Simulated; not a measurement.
# F on W(110): change of the work function, part 2 of 4

Aim: the work function of W(110) at several coverages of F (hollow site), and the dipole that each adsorbate carries.

Plane-wave DFT, PBE, built-in PAW.

So far, work function, upper face (eV): step 2 (the clean slab) 4.84.

## Step 3: Adsorbate added, k-mesh 4×4×1, coverage 0.111 ML

System of this step: W36F (F/W(110)). The cell holds 37 atoms: 36 W and 1 F. Its edges and angles: a = 8.210 Å, b = 8.210 Å, c = 26.366 Å, α = 90.0°, β = 90.0°, γ = 70.5°. Vacuum lies along c.

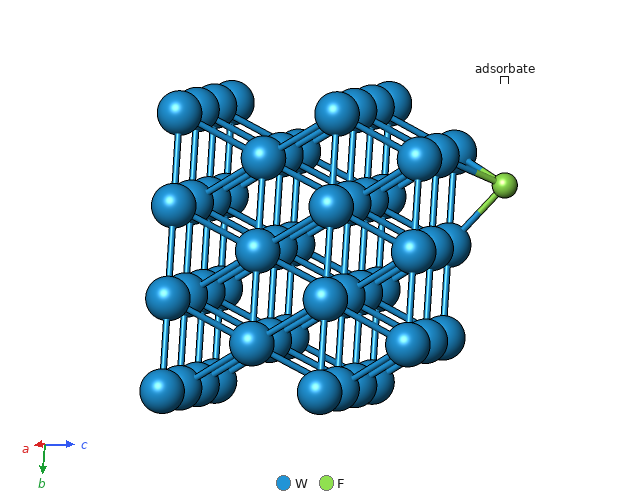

The cell of this step (tungsten blue, fluorine green). Some periodic images of atoms are drawn too.

The clean slab as it ended is repeated in the plane and the adsorbate is set on one face; the cell's size fixes the coverage, and the k-mesh shrinks with it to keep the sampling density about even. Adsorbate and upper layers relax, since the dipole depends on the height.

Contents of input.yaml:

```yaml
crystal:
  lattice:
    - [6.7033722855, -4.74, 0.0]
    - [6.7033722855, 4.74, 0.0]
    - [0.0, 0.0, 26.3661483639]
  atoms:
    - { symbol: W, position: [0.0, 0.0, 0.3413467859] }
    - { symbol: W, position: [0.1666666667, 0.1666666667, 0.4260939927] }
    - { symbol: W, position: [0.0, 0.0, 0.5122778082] }
    - { symbol: W, position: [0.1666666667, 0.1666666667, 0.5954211197] }
    - { symbol: W, position: [0.0, 0.3333333333, 0.3413467859] }
    - { symbol: W, position: [0.1666666667, 0.5, 0.4260939927] }
    - { symbol: W, position: [0.0, 0.3333333333, 0.5122778082] }
    - { symbol: W, position: [0.1666666667, 0.5, 0.5954211197] }
    - { symbol: W, position: [0.0, 0.6666666667, 0.3413467859] }
    - { symbol: W, position: [0.1666666667, 0.8333333333, 0.4260939927] }
    - { symbol: W, position: [0.0, 0.6666666667, 0.5122778082] }
    - { symbol: W, position: [0.1666666667, 0.8333333333, 0.5954211197] }
    - { symbol: W, position: [0.3333333333, 0.0, 0.3413467859] }
    - { symbol: W, position: [0.5, 0.1666666667, 0.4260939927] }
    - { symbol: W, position: [0.3333333333, 0.0, 0.5122778082] }
    - { symbol: W, position: [0.5, 0.1666666667, 0.5954211197] }
    - { symbol: W, position: [0.3333333333, 0.3333333333, 0.3413467859] }
    - { symbol: W, position: [0.5, 0.5, 0.4260939927] }
    - { symbol: W, position: [0.3333333333, 0.3333333333, 0.5122778082] }
    - { symbol: W, position: [0.5, 0.5, 0.5954211197] }
    - { symbol: W, position: [0.3333333333, 0.6666666667, 0.3413467859] }
    - { symbol: W, position: [0.5, 0.8333333333, 0.4260939927] }
    - { symbol: W, position: [0.3333333333, 0.6666666667, 0.5122778082] }
    - { symbol: W, position: [0.5, 0.8333333333, 0.5954211197] }
    - { symbol: W, position: [0.6666666667, 0.0, 0.3413467859] }
    - { symbol: W, position: [0.8333333333, 0.1666666667, 0.4260939927] }
    - { symbol: W, position: [0.6666666667, 0.0, 0.5122778082] }
    - { symbol: W, position: [0.8333333333, 0.1666666667, 0.5954211197] }
    - { symbol: W, position: [0.6666666667, 0.3333333333, 0.3413467859] }
    - { symbol: W, position: [0.8333333333, 0.5, 0.4260939927] }
    - { symbol: W, position: [0.6666666667, 0.3333333333, 0.5122778082] }
    - { symbol: W, position: [0.8333333333, 0.5, 0.5954211197] }
    - { symbol: W, position: [0.6666666667, 0.6666666667, 0.3413467859] }
    - { symbol: W, position: [0.8333333333, 0.8333333333, 0.4260939927] }
    - { symbol: W, position: [0.6666666667, 0.6666666667, 0.5122778082] }
    - { symbol: W, position: [0.8333333333, 0.8333333333, 0.5954211197] }
    - { symbol: F, position: [0.28, 0.28, 0.6586532141] }
kpoints:
  mp_grid: { grid: [4, 4, 1] }
hamiltonian:
  xc: pbe
scf:
  occupations: { method: fermi_dirac, width: 0.1 }
  convergence: { dr2_threshold: 1.0e-08 }
efield:
  axis: 3
  dipole_correction: true
  ramp_position: 0.97
  ramp_width: 0.06
relax:
  f_tol: 0.02
  max_steps: 60
  constraints:
    - { sites: [0, 1, 4, 5, 8, 9, 12, 13, 16, 17, 20, 21, 24, 25, 28, 29, 32, 33] }
output:
  write_potential: true
  write_density: true
  volumetric_format: npy
```

The run is started by

```console
$ dft run input.yaml --threads 4 --pin off --max-ram 16384MiB --backend cpu --events-out ev --progress --plain --runs-dir out
```

Numbers of over 12 decimals in the logs are rounded to 6 here.

Output:

```text
[...]
Crystal: 37 atoms, lattice volume = 1675.515 Å³
Basis set: ecut = 420 eV, 32809 PW (Γ), exchange–correlation on 120×120×360 points (8 copies of the dense FFT grid, shifted against one another)
Bands: 307, of which v1, the nominal top of the filled ones, is band 256 counted from 1 (255 counted from 0)
Symmetry: 2 space group operations
[...]
k-points: 7 of 16 (time reversal used)
[...]
SCF iter   1: F=—  HF=-374638.098251 eV  |F-HF|=—  |Δ(HF+E_count)|=         —  Δρ=9.26e-3  dr2=1.71e1  ethr=1.77e-3  p=-0.013 e·Å  D=-1.36e-3 V/Å  ΔV_dip=0.04 eV  dr2_dipole=4.33e-2  V_vac-E_F(+/−)=5.09/5.05 eV  ⟨swp⟩=11.7  Hψ=11301  notcnv=0
[...]
SCF iter  11: F=-374637.322817 eV  HF=-374637.322817 eV  |F-HF|=5.12e-9  |Δ(HF+E_count)|=   9.31e-9  Δρ=1.75e-7  dr2=1.23e-9  ethr=1.96e-12  p=-0.007 e·Å  D=-7.45e-4 V/Å  ΔV_dip=0.02 eV  dr2_dipole=1.94e-13  V_vac-E_F(+/−)=4.92/4.90 eV  ⟨swp⟩=10.7  Hψ=14013  notcnv=0
SCF 1 converged in 11 iterations: F = -374637.322817 eV  dr2 = 1.23e-9
[...]
relax step   1: F+E_penalty+E_count = -374637.32281720 eV  Δ(F+E_penalty+E_count) = +0.000e0 eV  max|allowed force component| = 7.467e-1 eV/Å  Δτ_max = 0.0000 Å  (11 SCF iters, accepted)
[...]
SCF iter  10: F=-374637.286411 eV  HF=-374637.286411 eV  |F-HF|=1.62e-8  |Δ(HF+E_count)|=   2.48e-8  Δρ=3.14e-7  dr2=3.35e-9  ethr=1.96e-12  p=0.017 e·Å  D=1.84e-3 V/Å  ΔV_dip=-0.05 eV  dr2_dipole=1.47e-11  V_vac-E_F(+/−)=4.85/4.90 eV  ⟨swp⟩=11.6  Hψ=15617  notcnv=0
SCF 2 converged in 10 iterations: F = -374637.286411 eV  dr2 = 3.35e-9
[...]
relax step   2: F+E_penalty+E_count = -374637.28641136 eV  Δ(F+E_penalty+E_count) = +3.641e-2 eV  max|allowed force component| = 9.374e-1 eV/Å  Δτ_max = 0.1421 Å  (10 SCF iters, rejected (line search))
SCF iter   1: F=—  HF=-374637.465179 eV  |F-HF|=—  |Δ(HF+E_count)|=         —  Δρ=3.82e-3  dr2=5.79e-1  ethr=1.08e-3  p=0.017 e·Å  D=1.84e-3 V/Å  ΔV_dip=-0.05 eV  dr2_dipole=4.51e-2  V_vac-E_F(+/−)=4.85/4.90 eV  ⟨swp⟩=5.4  Hψ=4429  notcnv=0
[...]
SCF iter  10: F=-374637.417613 eV  HF=-374637.417613 eV  |F-HF|=1.07e-8  |Δ(HF+E_count)|=   5.73e-8  Δρ=3.32e-7  dr2=4.95e-9  ethr=1.96e-12  p=0.010 e·Å  D=1.13e-3 V/Å  ΔV_dip=-0.03 eV  dr2_dipole=1.17e-11  V_vac-E_F(+/−)=4.87/4.90 eV  ⟨swp⟩=10.0  Hψ=16720  notcnv=0
SCF 3 converged in 10 iterations: F = -374637.417613 eV  dr2 = 4.95e-9
relax step   3: F+E_penalty+E_count = -374637.41761304 eV  Δ(F+E_penalty+E_count) = -9.480e-2 eV  max|allowed force component| = 3.102e-1 eV/Å  Δτ_max = 0.0693 Å  (10 SCF iters, accepted)
[...]
relax step   4: F+E_penalty+E_count = -374637.43876161 eV  Δ(F+E_penalty+E_count) = -2.115e-2 eV  max|allowed force component| = 8.124e-2 eV/Å  Δτ_max = 0.0811 Å  (9 SCF iters, accepted)
[...]
relax step   5: F+E_penalty+E_count = -374637.44057337 eV  Δ(F+E_penalty+E_count) = -1.812e-3 eV  max|allowed force component| = 4.255e-2 eV/Å  Δτ_max = 0.0147 Å  (7 SCF iters, accepted)
[...]
relax step   6: F+E_penalty+E_count = -374637.44110678 eV  Δ(F+E_penalty+E_count) = -5.334e-4 eV  max|allowed force component| = 2.073e-2 eV/Å  Δτ_max = 0.0180 Å  (7 SCF iters, accepted)
SCF iter   1: F=—  HF=-374637.439832 eV  |F-HF|=—  |Δ(HF+E_count)|=         —  Δρ=5.37e-5  dr2=5.54e-5  ethr=7.34e-8  p=0.015 e·Å  D=1.63e-3 V/Å  ΔV_dip=-0.04 eV  dr2_dipole=4.73e-8  V_vac-E_F(+/−)=4.86/4.90 eV  ⟨swp⟩=3.0  Hψ=4156  notcnv=0
[...]
SCF iter   5: F=-374637.441146 eV  HF=-374637.441146 eV  |F-HF|=2.44e-8  |Δ(HF+E_count)|=   8.38e-8  Δρ=4.44e-7  dr2=5.44e-9  ethr=1.96e-12  p=0.015 e·Å  D=1.62e-3 V/Å  ΔV_dip=-0.04 eV  dr2_dipole=1.81e-10  V_vac-E_F(+/−)=4.86/4.90 eV  ⟨swp⟩=12.0  Hψ=16803  notcnv=0
SCF 7 converged in 5 iterations: F = -374637.441146 eV  dr2 = 5.44e-9
relax step   7: F+E_penalty+E_count = -374637.44114617 eV  Δ(F+E_penalty+E_count) = -3.939e-5 eV  max|allowed force component| = 1.542e-3 eV/Å  Δτ_max = 0.0023 Å  (5 SCF iters, accepted)
NSCF: frozen V_eff on 7 k-points
[...]
SCF converged after 5 iterations
Free energy (F): -374637.441146 eV
[...]
Internal energy: -374636.580945 eV  (E = F + TS)
E sigma→0 (E₀):  -374637.011045 eV
Entropy (-TS):   -0.860202 eV (-23.249 meV/atom)
Fermi energy:    4.621537 eV
Dipole field:    D = 0.001615 V/Å  (p = 0.014957 e·Å, saw-weighted, corrected)
Work function:   Φ+ = 4.8583 eV   Φ− = 4.9009 eV
[...]
--- Forces (eV/Å), atoms counted from 1 ---
  atom   1  W      0.01944787     0.00000000     0.38018326
  atom   2  W      0.06454977     0.00000000    -0.30061669
  atom   3  W      0.00029232     0.00000000     0.00039835
  atom   4  W      0.00104681     0.00000000     0.00055241
  atom   5  W      0.01290399    -0.01348829     0.34687577
  atom   6  W      0.00389097    -0.02162093    -0.29999345
  atom   7  W      0.00064168     0.00101291    -0.00071623
  atom   8  W     -0.00060862     0.00068634    -0.00023046
  atom   9  W     -0.01897412    -0.01138819     0.35403756
  atom  10  W      0.00001018     0.01484249    -0.38717050
  atom  11  W     -0.00043767     0.00023542     0.00022250
  atom  12  W     -0.00016201    -0.00154233     0.00007947
  atom  13  W      0.01290399     0.01348829     0.34687577
  atom  14  W      0.00389097     0.02162093    -0.29999345
  atom  15  W      0.00064168    -0.00101291    -0.00071623
  atom  16  W     -0.00060862    -0.00068634    -0.00023046
  atom  17  W     -0.02539944     0.00000000     0.33217974
  atom  18  W     -0.01414237     0.00000000    -0.33435124
  atom  19  W     -0.00067858     0.00000000     0.00000725
  atom  20  W     -0.00088839     0.00000000    -0.00052457
  atom  21  W     -0.01781753    -0.01035221     0.35137792
  atom  22  W      0.01264501    -0.02890978    -0.38863145
  atom  23  W      0.00080233     0.00073565     0.00028148
  atom  24  W      0.00006810    -0.00053238     0.00031460
  atom  25  W     -0.01897412     0.01138819     0.35403756
  atom  26  W      0.00001018    -0.01484249    -0.38717050
  atom  27  W     -0.00043767    -0.00023542     0.00022250
  atom  28  W     -0.00016201     0.00154233     0.00007947
  atom  29  W     -0.01781753     0.01035221     0.35137792
  atom  30  W      0.01264501     0.02890978    -0.38863145
  atom  31  W      0.00080233    -0.00073565     0.00028148
  atom  32  W      0.00006810     0.00053238     0.00031460
  atom  33  W      0.02952209     0.00000000     0.36143064
  atom  34  W     -0.05931981     0.00000000    -0.39226875
  atom  35  W      0.00031318     0.00000000    -0.00036670
  atom  36  W     -0.00082254     0.00000000    -0.00068339
  atom  37  F      0.00016364     0.00000000     0.00119670
  max |Σ_I F_I| component: 3.14e-5 eV/Å
--- Band table (eV; the first three rows and the last of 7) ---
  k-point 0: bands = [... 252 lower, 4.3260, 4.3995, 4.4162, 4.4750, 5.0470, 5.1387, 5.1643, 5.3961, ... 47 higher]
  k-point 1: bands = [... 252 lower, 4.5885, 4.6513, 4.6655, 4.7007, 4.7514, 4.7907, 4.8863, 4.9730, ... 47 higher]
  k-point 2: bands = [... 252 lower, 4.6314, 4.6338, 4.6699, 4.7122, 4.7322, 4.7894, 4.8835, 4.9485, ... 47 higher]
  k-point 6: bands = [... 252 lower, 4.1127, 4.1875, 4.3256, 4.4035, 4.4520, 4.4542, 4.5524, 4.6902, ... 47 higher]
--- Relaxed structure (7 steps of the walk, 6 accepted, 0 SCFs on fresh bases) ---
  F+E_penalty+E_count = -374637.44114617 eV   max|allowed force component| = 1.542e-3 eV/Å
  atoms:
    - { symbol: W, position: [0.0, 0.0, 0.3413467859] }
    - { symbol: W, position: [0.1666666667, 0.1666666667, 0.4260939927] }
    - { symbol: W, position: [0.000286721, 0.000286721, 0.511885] }
    - { symbol: W, position: [0.163477, 0.163477, 0.596175] }
    - { symbol: W, position: [-2.7755575615628914e-17, 0.333333, 0.3413467859] }
    - { symbol: W, position: [0.166667, 0.5, 0.4260939927] }
    - { symbol: W, position: [0.00079519, 0.333310, 0.512494] }
    - { symbol: W, position: [0.167732, 0.504541, 0.596042] }
    - { symbol: W, position: [0.0, 0.6666666667, 0.3413467859] }
    - { symbol: W, position: [0.166667, 0.8333333333, 0.4260939927] }
    - { symbol: W, position: [0.00034204, 0.667166, 0.512287] }
    - { symbol: W, position: [0.168500, 0.834131, 0.595017] }
    - { symbol: W, position: [0.333333, -2.7755575615628914e-17, 0.3413467859] }
    - { symbol: W, position: [0.5, 0.166667, 0.4260939927] }
    - { symbol: W, position: [0.333310, 0.00079519, 0.512494] }
    - { symbol: W, position: [0.504541, 0.167732, 0.596042] }
    - { symbol: W, position: [0.3333333333, 0.3333333333, 0.3413467859] }
    - { symbol: W, position: [0.5, 0.5, 0.4260939927] }
    - { symbol: W, position: [0.333466, 0.333466, 0.512754] }
    - { symbol: W, position: [0.502636, 0.502636, 0.594895] }
    - { symbol: W, position: [0.333333, 0.6666666667, 0.3413467859] }
    - { symbol: W, position: [0.500000, 0.833333, 0.4260939927] }
    - { symbol: W, position: [0.333034, 0.666937, 0.511963] }
    - { symbol: W, position: [0.501632, 0.832360, 0.594827] }
    - { symbol: W, position: [0.6666666667, 0.0, 0.3413467859] }
    - { symbol: W, position: [0.8333333333, 0.166667, 0.4260939927] }
    - { symbol: W, position: [0.667166, 0.00034204, 0.512287] }
    - { symbol: W, position: [0.834131, 0.168500, 0.595017] }
    - { symbol: W, position: [0.6666666667, 0.333333, 0.3413467859] }
    - { symbol: W, position: [0.833333, 0.500000, 0.4260939927] }
    - { symbol: W, position: [0.666937, 0.333034, 0.511963] }
    - { symbol: W, position: [0.832360, 0.501632, 0.594827] }
    - { symbol: W, position: [0.6666666667, 0.6666666667, 0.3413467859] }
    - { symbol: W, position: [0.8333333333, 0.8333333333, 0.4260939927] }
    - { symbol: W, position: [0.666935, 0.666935, 0.512108] }
    - { symbol: W, position: [0.834133, 0.834133, 0.595068] }
    - { symbol: F, position: [0.270448, 0.270448, 0.655275] }
```

It took 22 min on 4 threads of Arm Neoverse V1, shared host; peak memory 9.3 GiB; 86 min of CPU time.

This run has no spin polarisation although its electron count is odd.

The steps of the relaxation:

| step | energy less that of the first step (eV) | largest force component (eV/Å) |
| --- | --- | --- |
| 1 | 0.0000 | 0.7467 |
| 2 | 0.0364 | 0.9374 |
| 3 | -0.0948 | 0.3102 |
| 4 | -0.1159 | 0.0812 |
| 5 | -0.1178 | 0.0425 |
| 6 | -0.1183 | 0.0207 |
| 7 | -0.1183 | 0.0015 |

Relaxation step 2 was tried and not accepted.

The run keeps the 2 symmetry operations that it works with, so distortions that break them were not tested.

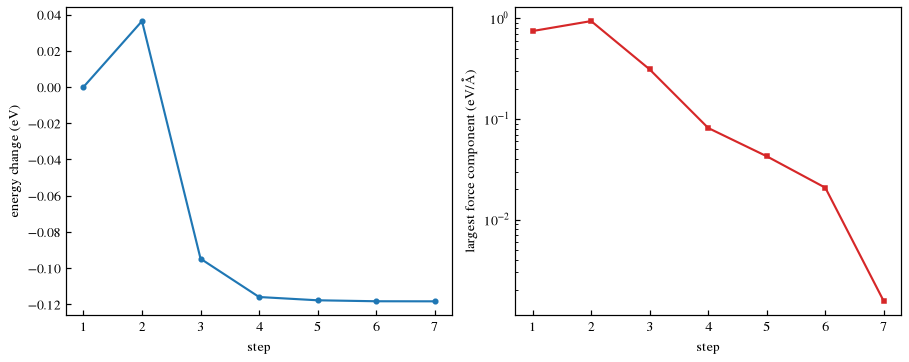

Energy and largest force along the relaxation.

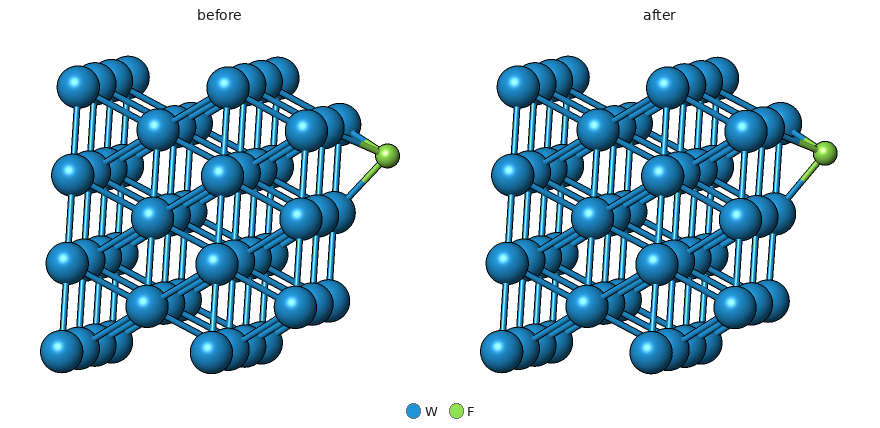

Before and after, at one scale.

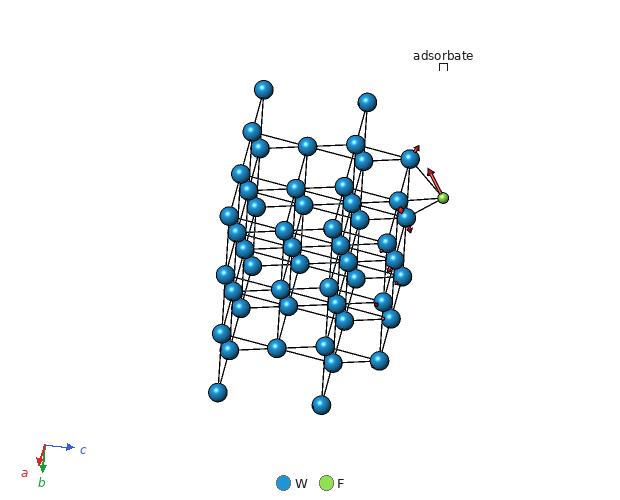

Displacements in the relaxation, exaggerated; the longest in the cell stands for 0.16 Å. Some periodic images of atoms are drawn too.

The atoms that moved most (Å):

| atom | dx | dy | dz | length |
| --- | --- | --- | --- | --- |
| F37 | -0.128 | 0.000 | -0.089 | 0.156 |
| W4 | -0.043 | 0.000 | 0.020 | 0.047 |
| W8 | 0.038 | 0.016 | 0.016 | 0.044 |
| W16 | 0.038 | -0.016 | 0.016 | 0.044 |
| W20 | 0.035 | 0.000 | -0.014 | 0.038 |
| W28 | 0.018 | 0.005 | -0.011 | 0.021 |
| W12 | 0.018 | -0.005 | -0.011 | 0.021 |
| W32 | 0.004 | 0.012 | -0.016 | 0.020 |

The relaxed structure:

```xyz
37
Lattice="6.7034 -4.7400 0.0000 6.7034 4.7400 0.0000 0.0000 0.0000 26.3661" Properties=species:S:1:pos:R:3
W     0.0000    0.0000    9.0000
W     2.2345    0.0000   11.2345
W     0.0038    0.0000   13.4964
W     2.1917    0.0000   15.7188
W     2.2345    1.5800    9.0000
W     4.4689    1.5800   11.2345
W     2.2396    1.5761   13.5125
W     4.5065    1.5965   15.7153
W     4.4689    3.1600    9.0000
W     6.7034    3.1600   11.2345
W     4.4746    3.1607   13.5070
W     6.7210    3.1551   15.6883
W     2.2345   -1.5800    9.0000
W     4.4689   -1.5800   11.2345
W     2.2396   -1.5761   13.5125
W     4.5065   -1.5965   15.7153
W     4.4689    0.0000    9.0000
W     6.7034    0.0000   11.2345
W     4.4707    0.0000   13.5194
W     6.7387    0.0000   15.6851
W     6.7034    1.5800    9.0000
W     8.9378    1.5800   11.2345
W     6.7032    1.5827   13.4985
W     8.9422    1.5677   15.6833
W     4.4689   -3.1600    9.0000
W     6.7034   -3.1600   11.2345
W     4.4746   -3.1607   13.5070
W     6.7210   -3.1551   15.6883
W     6.7034   -1.5800    9.0000
W     8.9378   -1.5800   11.2345
W     6.7032   -1.5827   13.4985
W     8.9422   -1.5677   15.6833
W     8.9378    0.0000    9.0000
W    11.1723    0.0000   11.2345
W     8.9414    0.0000   13.5023
W    11.1830    0.0000   15.6897
F     3.6258    0.0000   17.2771
```

This step gave:

- energy at zero smearing: -374637.0110 eV
- work function, upper face: 4.858 eV
- work function, lower face: 4.901 eV
- dipole along the normal: 0.01496 e·Å
- step between the vacuum levels: -0.04259 eV

Running mean over 2.234 Å of the planar mean; the ramp of the sawtooth is left out. Electron's electrostatic potential energy less the Fermi level against z:

| z (Å) | electron's electrostatic potential energy less the Fermi level (eV) |
| --- | --- |
| 4 | 4.90 |
| 5 | 4.89 |
| 6 | 4.76 |
| 7 | 3.28 |
| 8 | -5.75 |
| 9 | -12.2 |
| 10 | -12.6 |
| 11 | -12.7 |
| 12 | -12.5 |
| 13 | -12.6 |
| 14 | -13.0 |
| 15 | -12.9 |
| 16 | -11.7 |
| 17 | -2.73 |
| 18 | 3.70 |
| 19 | 4.77 |
| 20 | 4.85 |
| 21 | 4.86 |
| 22 | 4.86 |
| 23 | 4.86 |

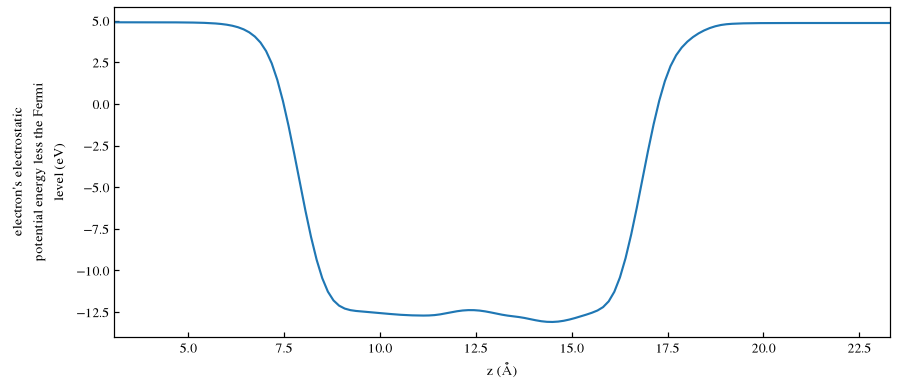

Electron's electrostatic potential energy less the Fermi level against z.

The relaxation took 7 steps and lowered the energy by 0.12 eV; the largest force on the free atoms ends at 0.0015 eV/Å.

The covered face has 4.86 eV, +0.01 eV against the clean one; the bare back face has moved by +0.00 eV, a measure of how thin the slab is.

(Part 2 of 4 ends here.)

[Logs are printed without paths, hosts, clocks, repeated set-up lines and the standing remarks that a program may print on its own settings, such as how far it seeks lower states.]

[Hosts, paths, dates, database ids (printed as entryN), source tags and the programs' standing remarks are cut or masked in the printed files.]

[Maps of the electrostatic potential energy from the program leave out the sawtooth potential of an applied field or a dipole correction, so their vacuum need not be flat; planar profiles and work functions include it.]
